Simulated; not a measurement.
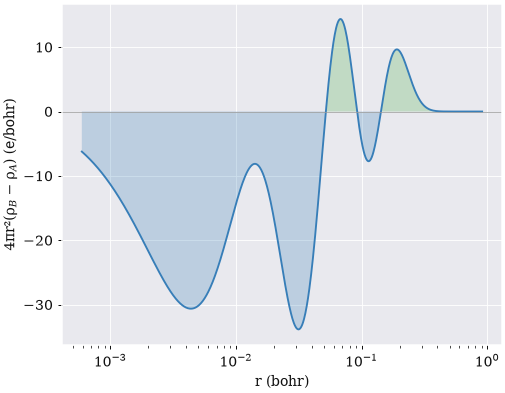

Two nuclei with the same 15 electrons, [Ne] 3s2 3p3, were computed: Am⁸⁰⁺; At⁷⁰⁺. The calculation used the in-house radial solver at this level: scalar-relativistic Kohn-Sham, BLYP, spin-unpolarised, spherical densities, finite nucleus.

The plot shows the radial density of run B less that of run A; on the logarithmic r axis, areas aren't charges.

### Which run is A and which is B? Where does the charge move?

A is Am⁸⁰⁺; B is At⁷⁰⁺. B holds 1.3 electrons more than A where the difference is positive (most at r = 0.068 bohr) and 1.3 electrons fewer where it is negative (most at r = 0.032 bohr), with no net change. The larger nuclear charge draws every shell in.

Two timed runs behind this needed 0.06 s of wall time each, on one thread (processor not recorded).
